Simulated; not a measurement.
# 3 CH4 + 5 SiH4 in a periodic box: molecular dynamics, part 3 of 3

Purpose: to see how the packed molecules move, order and perhaps react. The start is relaxed first. Runs: 300 steps of 0.5 fs under a Langevin thermostat at 250 K; 400 steps of 0.5 fs under a Langevin thermostat and barostat at 250 K and 0 GPa. The molecules were packed at random to 0.534 g/cm³.

DFT PBE+D3(BJ), plane waves, PAW, scalar-relativistic, no spin polarisation.

## (8) Run 2

400 steps of 0.5 fs under a Langevin thermostat and barostat at 250 K and 0 GPa, starting from the last frame of an earlier run, with new velocities.

input.yaml reads:

```yaml
accuracy: low
crystal:
  lattice:
    - [8.657947, 0.0, 0.0]
    - [0.0, 8.657947, 0.0]
    - [0.0, 0.0, 8.657947]
  atoms:
    - { symbol: C, position: [0.41878366, -0.05576681, -0.03567571] }
    - { symbol: H, position: [0.49459213, -0.15412288, -0.02892561] }
    - { symbol: H, position: [0.2964399, -0.08317713, -0.01046435] }
    - { symbol: H, position: [0.42868567, 0.00291358, -0.14828435] }
    - { symbol: H, position: [0.45378415, 0.00690847, 0.07116531] }
    - { symbol: C, position: [0.85826145, 0.77752742, 0.71088251] }
    - { symbol: H, position: [0.82103114, 0.86669451, 0.79429518] }
    - { symbol: H, position: [0.93926977, 0.69549058, 0.76165106] }
    - { symbol: H, position: [0.91616673, 0.82861282, 0.6049154] }
    - { symbol: H, position: [0.74862056, 0.72473612, 0.68218182] }
    - { symbol: C, position: [0.68480729, 0.29823017, -0.02313293] }
    - { symbol: H, position: [0.73624994, 0.25249129, 0.08270463] }
    - { symbol: H, position: [0.6306404, 0.41050367, 0.01719762] }
    - { symbol: H, position: [0.60165226, 0.22522518, -0.08304167] }
    - { symbol: H, position: [0.77016643, 0.33837566, -0.10964635] }
    - { symbol: Si, position: [0.62644242, 0.18949972, 0.49810138] }
    - { symbol: H, position: [0.533655, 0.32593823, 0.55587816] }
    - { symbol: H, position: [0.63407147, 0.06041751, 0.61777851] }
    - { symbol: H, position: [0.56462306, 0.14749439, 0.34753747] }
    - { symbol: H, position: [0.78295465, 0.24435461, 0.45255208] }
    - { symbol: Si, position: [0.83704944, 0.63418081, 0.17459055] }
    - { symbol: H, position: [0.9331831, 0.75038826, 0.09074829] }
    - { symbol: H, position: [0.83695963, 0.66429748, 0.34675192] }
    - { symbol: H, position: [0.68231663, 0.65660456, 0.10961536] }
    - { symbol: H, position: [0.90699841, 0.47558871, 0.1269697] }
    - { symbol: Si, position: [0.42713353, 0.61995581, 0.34475934] }
    - { symbol: H, position: [0.31990578, 0.66617964, 0.21440725] }
    - { symbol: H, position: [0.4907363, 0.77211738, 0.40713467] }
    - { symbol: H, position: [0.35933811, 0.55055218, 0.48432264] }
    - { symbol: H, position: [0.55132671, 0.52044596, 0.28734636] }
    - { symbol: Si, position: [0.13383436, 0.10441957, 0.26385777] }
    - { symbol: H, position: [0.28166436, 0.18039373, 0.27127926] }
    - { symbol: H, position: [0.07886969, 0.10178629, 0.10563641] }
    - { symbol: H, position: [0.15232835, -0.06480233, 0.32609284] }
    - { symbol: H, position: [0.02015661, 0.18111605, 0.36599811] }
    - { symbol: Si, position: [0.26133258, 0.44040661, 0.88980199] }
    - { symbol: H, position: [0.14237227, 0.47606667, 0.76888392] }
    - { symbol: H, position: [0.18908529, 0.39749029, 1.04813779] }
    - { symbol: H, position: [0.35411569, 0.30901576, 0.82836698] }
    - { symbol: H, position: [0.35394867, 0.58272121, 0.89890063] }
basis:
  ecutwfc: 420.0
kpoints:
  mp_grid: { grid: [1, 1, 1] }
hamiltonian:
  xc: pbe
  dispersion: d3bj
scf:
  occupations: { method: fermi_dirac, width: 0.02 }
  lower_state_search: "off"
md:
  timestep: 0.5
  n_steps: 400
  ensemble: npt_langevin
  temperature: 250.0
  initial_velocities: maxwell_boltzmann
  seed: 528454
  friction: 0.05
  pressure: 0.0
  fix_cell: [shape]
```

Started as:

```console
$ dft run input.yaml --threads 1 --pin off --max-ram 3072MiB --backend cpu --events-out ev --progress --plain --runs-dir out
```

Log, shortened:

```text
Warning: md: disabling space-group detection — thermal motion breaks the input geometry's symmetry, so no spatial operation reduces the k-mesh or symmetrises the density; time reversal is kept, so that k and −k are solved as one point where they differ and the mesh holds both, and exact [...]
Warning: RAYON_NUM_THREADS=1 ignored (pool sized by the plan → 1); use --threads N
[...]
Pseudopotentials: kind: paw
Pseudopotential: C, paw, valence charge 4, recommended cutoff 420 eV (normal), C.paw
Pseudopotential: H, paw, valence charge 1, recommended cutoff 420 eV (normal), H.paw
[...]
md step    15: t =     7.50 fs  T =   263.8 K  F+E_penalty+E_count = -4443.71622009 eV  E_kin = 1.364022 eV  conserved = -4442.68535359 eV  P_inst = 0.5368 GPa  V = 649.9076 Å³  selection 1  (5 SCF iters)
[...]
md step    19: t =     9.50 fs  T =   248.6 K  F+E_penalty+E_count = -4443.64945455 eV  E_kin = 1.285198 eV  conserved = -4442.68576871 eV  P_inst = 0.1595 GPa  V = 650.4241 Å³  selection 1  (5 SCF iters)
md step    20: t =    10.00 fs  T =   257.9 K  F+E_penalty+E_count = -4443.67716867 eV  E_kin = 1.333401 eV  conserved = -4442.68667149 eV  P_inst = 0.0419 GPa  V = 650.5615 Å³  selection 1  (7 SCF iters)
```

## (9) The log goes on: dynamics from the last frame of the run before

The log, continued, shortened:

```text
md step    21: t =    10.50 fs  T =   256.4 K  F+E_penalty+E_count = -4443.70200958 eV  E_kin = 1.325745 eV  conserved = -4442.68691435 eV  P_inst = -0.0771 GPa  V = 650.6718 Å³  selection 1  (5 SCF iters)
[...]
md step    35: t =    17.50 fs  T =   197.4 K  F+E_penalty+E_count = -4443.72947649 eV  E_kin = 1.020565 eV  conserved = -4442.68575006 eV  P_inst = 0.2933 GPa  V = 650.3238 Å³  selection 1  (5 SCF iters)
[...]
  final state: T = 182.0 K   F+E_penalty+E_count = -4443.89718734 eV   E_kin = 0.941150 eV
  conserved energy: peak-to-peak 6.136e-3 eV (1.534e-4 eV/atom) over 200.0 fs
  cell: V = 653.3925 Å³ at the end; means of 401 rows, the approach among them: V = 644.5334 Å³, P_inst = 0.1161 GPa
  mean static stress (GPa): xx -0.0600  yy -0.2155  zz -0.0317  yz 0.1361  xz -0.0766  xy 0.0198
  the result is of one more SCF, on plane waves selected at the last cell: its energy does not rank with the rows'
```

Wall time 16 min (1 thread of Arm Neoverse V2, shared host); peak memory 0.53 GiB.

## (10) What the atoms did

One step in 29; energies are changes from step 0; msd is the mean square displacement from the start, the centre of mass held:

```csv
time (fs),T (K),potential energy change (meV/atom),conserved energy change (meV/atom),volume (Å³/atom),pressure (GPa),msd H (Å²),msd C (Å²),msd Si (Å²)
0.0,244,0.0,0.00,16.23,-0.2,0.000,0.000,0.000
14.5,219,3.7,-0.01,16.27,0.1,0.059,0.013,0.004
29.0,214,1.4,0.00,16.18,0.2,0.109,0.031,0.009
43.5,260,4.4,-0.03,16.17,0.0,0.185,0.041,0.020
58.0,267,-0.9,-0.08,16.14,-0.1,0.236,0.059,0.026
72.5,255,5.6,-0.05,16.04,-0.6,0.262,0.078,0.036
87.0,273,10.5,-0.08,15.94,-0.6,0.303,0.098,0.050
101.5,309,7.0,-0.07,15.87,-0.7,0.392,0.111,0.059
116.0,249,1.3,-0.05,16.05,-0.6,0.479,0.139,0.072
130.5,280,2.8,-0.05,15.98,0.7,0.591,0.196,0.085
145.0,278,-3.9,-0.06,16.10,0.1,0.632,0.257,0.106
159.5,228,-5.8,-0.01,16.15,-1.2,0.649,0.287,0.112
174.0,226,-1.1,-0.03,16.22,-0.1,0.658,0.299,0.127
188.5,239,-3.4,0.01,16.24,-0.3,0.696,0.298,0.143
200.0,182,-2.3,0.01,16.33,-0.2,0.750,0.304,0.154
```

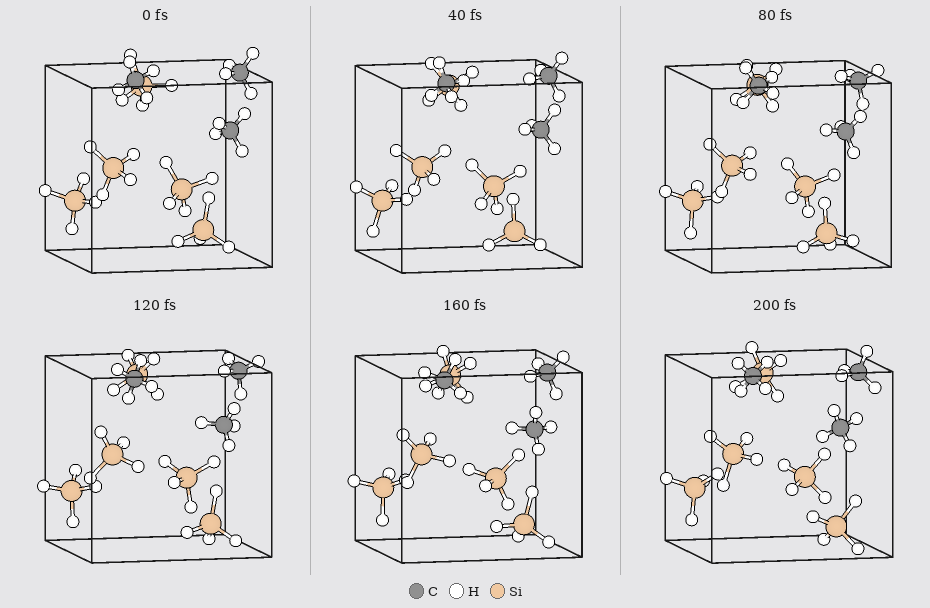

The system at six times, viewed slightly off an axis. Each atom of the cell is drawn once. Atoms are followed across the cell's faces. Sticks are the contacts of the first frame, kept unless stretched by 40 %.

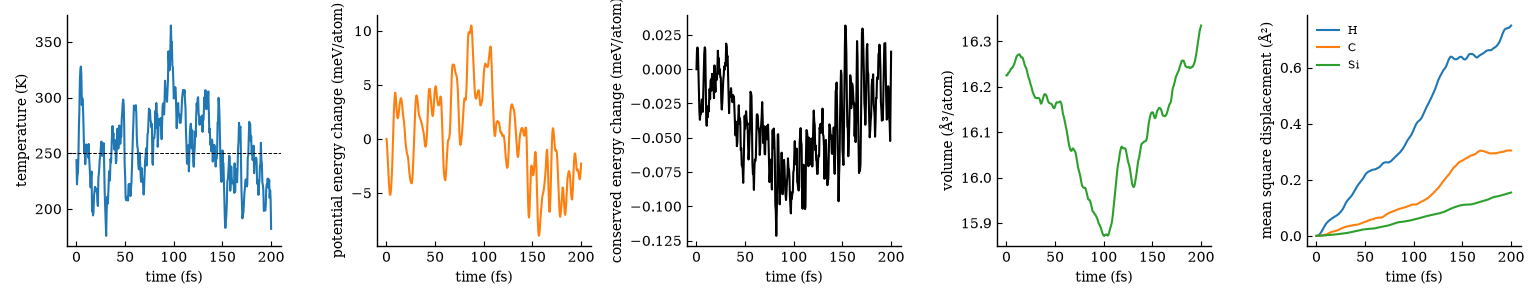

Time series of the run, each on its own scale. The dashed line is the set temperature.

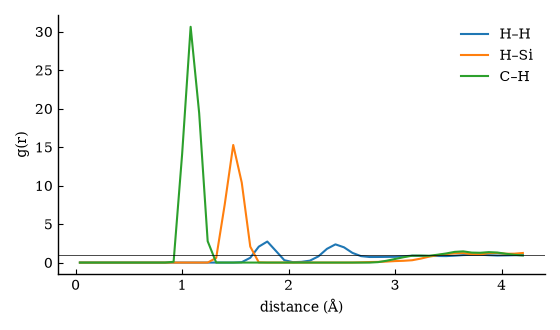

Pair distribution functions over the second half of the run, in bins of 0.08 Å, lightly smoothed, out to 4.3 Å.

First peaks of g(r) (not always the tallest), and, where a minimum follows, the mean number of second-named atoms round a first-named one up to the next minimum:

```csv
pair,peak (Å),height,minimum (Å),neighbours
H–H,1.80,2.7,2.04,1.1
H–Si,1.48,15.3,1.80,0.6
C–H,1.08,30.6,1.32,4.0
```

## (11) Frames from the trajectory

Extended XYZ, with forces in eV/Å:

```xyz
40
Lattice="8.595 0.000 0.000 0.000 8.595 0.000 0.000 0.000 8.595" Properties=species:S:1:pos:R:3:forces:R:3 pbc="T T T" time_fs=100.0 T=299 dE=0.2417
C     3.426   -0.490   -0.689   -1.858    0.391    0.856
H     3.948   -1.373   -0.416    0.465   -1.004    0.317
H     2.334   -0.526   -0.341    1.500    0.169   -0.190
H     3.411   -0.380   -1.736   -0.086   -0.141   -1.679
H     3.973    0.375   -0.354    0.040    0.509    0.676
C     7.303    6.457    6.007   -1.138   -0.411    1.337
H     7.770    6.946    6.855    0.605    0.485   -0.039
H     7.245    5.413    6.331   -0.085   -0.257   -0.259
H     7.835    6.524    5.079    0.255    0.338   -0.505
H     6.267    6.853    6.006    0.388   -0.138   -0.514
C     6.094    2.575   -0.475   -1.591    0.079   -0.389
H     6.290    1.719    0.165    0.331   -0.278   -0.070
H     5.250    3.130   -0.005    0.612   -0.025   -0.232
H     5.747    2.280   -1.482    0.040   -0.269    0.471
H     6.949    3.198   -0.644    0.634    0.423    0.278
Si    5.265    1.685    4.429    0.720   -1.509    0.389
H     4.293    2.603    4.987   -0.645    0.482    0.036
H     5.596    0.696    5.541   -0.033    0.363   -0.301
H     4.797    0.754    3.342   -0.089    0.479   -0.069
H     6.520    2.387    4.075    0.048    0.149   -0.143
Si    7.342    5.690    1.346   -0.691   -0.389    0.654
H     8.361    6.825    1.196   -0.500   -0.521   -0.434
H     6.991    5.778    2.843    0.214   -0.173   -0.712
H     5.939    5.819    0.617    1.328    0.106    0.353
H     7.931    4.274    1.052   -0.320    1.133    0.195
Si    3.743    5.541    3.089    0.576    0.678    0.077
H     3.127    6.100    1.801    0.314   -0.590    0.427
H     4.185    6.826    3.822   -0.005   -0.747   -0.277
H     2.747    4.879    3.960   -0.346   -0.088   -0.006
H     4.906    4.525    2.957   -0.699    0.692   -0.180
Si    1.075    0.778    2.256   -0.195    0.446    0.657
H     2.268    1.588    2.765   -0.394   -0.309   -0.478
H     0.727    0.914    0.810    0.352   -0.113    0.009
H     1.151   -0.616    2.753    0.319   -0.234   -0.212
H    -0.138    1.270    2.962   -0.080    0.229    0.087
Si    2.075    3.636    7.711    1.533   -1.434    0.511
H     1.845    4.501    6.578   -0.509    0.573   -0.591
H     0.933    3.300    8.604   -0.060    0.307   -0.111
H     2.548    2.251    7.138   -0.247    1.037    0.402
H     3.229    4.288    8.513   -0.706   -0.437   -0.342
40
Lattice="8.677 0.000 0.000 0.000 8.677 0.000 0.000 0.000 8.677" Properties=species:S:1:pos:R:3:forces:R:3 pbc="T T T" time_fs=200.0 T=182 dE=-0.0911
C     3.612   -0.576   -0.776    0.125   -2.215    0.863
H     4.195   -1.518   -0.837    0.313    0.494   -0.376
H     2.599   -0.979   -0.812   -0.427    0.635   -0.271
H     3.898    0.152   -1.491    0.033    0.543   -0.950
H     3.813   -0.220    0.215   -0.025    0.500    0.749
C     7.388    6.272    5.829    0.095    0.033   -0.906
H     7.856    5.851    6.699    0.349   -0.595    0.302
H     6.663    5.607    5.347   -0.032   -0.107    0.275
H     8.127    6.540    5.061    0.102   -0.029    0.199
H     6.904    7.171    6.161   -0.496    0.661    0.074
C     6.414    2.335   -0.429   -0.264    0.679   -0.838
H     6.697    1.551    0.228    0.199   -0.893    0.833
H     5.920    3.143    0.131    0.124   -0.155   -0.165
H     5.742    1.929   -1.203    0.071    0.162    0.229
H     7.329    2.692   -0.913   -0.071    0.187   -0.026
Si    5.295    1.672    4.486    1.671   -0.672   -1.407
H     4.344    2.569    5.063   -1.044    0.555    0.394
H     5.601    0.499    5.384   -0.263    0.169   -0.280
H     5.033    1.267    2.999   -0.172    0.117    1.073
H     6.574    2.472    4.367   -0.202   -0.139    0.154
Si    7.254    6.110    1.193    0.840    0.883    0.286
H     8.144    6.920    0.234   -0.145   -0.635    0.442
H     7.001    7.100    2.318   -0.108   -0.416   -0.223
H     6.030    5.832    0.449   -0.512   -0.195   -0.172
H     7.858    4.838    1.761   -0.071    0.406   -0.273
Si    3.642    5.532    3.088    1.594    1.322   -0.632
H     3.277    6.596    2.044    0.173   -0.653    0.240
H     4.255    6.318    4.202   -0.168   -0.029    0.170
H     2.475    4.843    3.517   -1.065   -0.786    0.373
H     4.789    4.625    2.668   -0.552    0.121   -0.119
Si    0.827    0.980    2.374    0.902    0.688   -0.010
H     1.920    1.793    3.137   -0.578   -0.453   -0.673
H     1.059    0.774    0.913    0.210    0.328   -0.006
H     0.909   -0.397    2.867   -0.311   -0.400    0.501
H    -0.449    1.725    2.515   -0.195   -0.195    0.174
Si    2.610    3.774    7.884   -1.411   -0.189   -0.098
H     2.040    4.636    6.706    0.528   -0.392    0.904
H     1.466    3.551    8.937    0.778    0.318   -0.679
H     2.866    2.404    7.314    0.137    0.299    0.115
H     3.807    4.331    8.592   -0.134    0.049   -0.243
```

On run 2: Against a set 250 K the second half averages 252 K with a spread of 31 K (in equilibrium 40 atoms would scatter by about 32 K, over a far longer run). The conserved energy strays from its start by at most 0.12 meV/atom, 0.4 % of the mean kinetic energy, so a step of 0.5 fs is short enough over this time. Over the second half H atoms stand 0.8 Å (root mean square) from where they began, and the farthest move is 2.0 Å. The volume changes by +0.7 % from first to last step, and is still moving at the end, so it is no equilibrium value.

## (12) What came out

What follows sums up all 3 parts. Changes of volume or cell count from the first structure of part 1.

| quantity | value |
| --- | --- |
| relaxation of the start | 4 moves, 1.645 eV lower |
| run 1: length | 300 steps of 0.5 fs |
| run 1: temperature, first and last step | 244 and 184 K |
| run 1: temperature, second half | mean 225 K, from 184 to 290 K |
| run 1: potential energy, second half | +15 meV/atom from this run's first step |
| run 1: mean square displacement, second half | H 1.2, C 0.217, Si 0.036 Å² |
| run 2: length | 400 steps of 0.5 fs |
| run 2: temperature, first and last step | 244 and 182 K |
| run 2: temperature, second half | mean 252 K, from 182 to 309 K |
| run 2: potential energy, second half | -1 meV/atom from this run's first step |
| run 2: largest change of the conserved energy | 0.12 meV/atom |
| run 2: volume, first and last step | 16.23 and 16.33 Å³/atom |
| run 2: mean square displacement, second half | H 0.604, C 0.237, Si 0.106 Å² |

What this shows: Mean temperatures of the second halves: 225 K, 252 K. In the last run: the volume changes by +0.7 % from first to last step, and is still moving at the end, so it is no equilibrium value. 200 fs on 40 atoms is far too short and small for converged averages. The nuclei move classically, without zero-point motion, which matters most for hydrogen. Accuracy level and mesh were kept low to afford the steps.
